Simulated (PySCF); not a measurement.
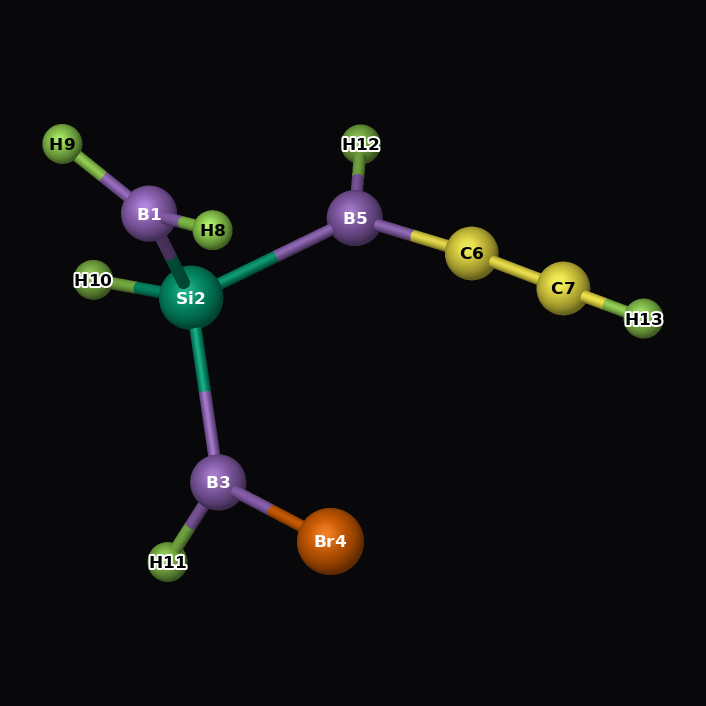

The computed structure is the end point of a GFN2-xTB optimisation. No frequency run is at hand to confirm it as a minimum. Method: B3LYP/pcJ-1 (pcSseg-1 on Br) indirect spin-spin coupling, non-relativistic, gas phase (PySCF 2.14.0). Isotopes: 11B, 13C, 1H, 29Si.

Give the spin–spin coupling constants of these pairs, with the number of bonds between them: B1/H8, Si2/B3, B5/H12, Si2/H12, B3/B5, B5/C7, B5/H10, B1/C6, B3/H9, B5/H13.

| pair | bonds apart | J (Hz) |
| --- | --- | --- |
| B1, H8 | 1 | 137.0 |
| Si2, B3 | 1 | −78.9 |
| B5, H12 | 1 | 148.8 |
| Si2, H12 | 2 | −2.8 |
| B3, B5 | 2 | −0.9 |
| B5, C7 | 2 | 16.9 |
| B5, H10 | 2 | 1.9 |
| B1, C6 | 3 | −0.6 |
| B3, H9 | 3 | 2.0 |
| B5, H13 | 3 | 2.8 |

The geometry is semi-empirical. Around B, Br, Si such bond lengths and angles can be off by a tenth of an ångström or more and by several degrees, and values that hang on the shape move with them.

Timing: the PySCF run behind this (13 atoms in its input) needed 2.8 min on one thread of Arm Neoverse N1, with a peak memory of 1.1 GiB. The host was shared with other jobs.
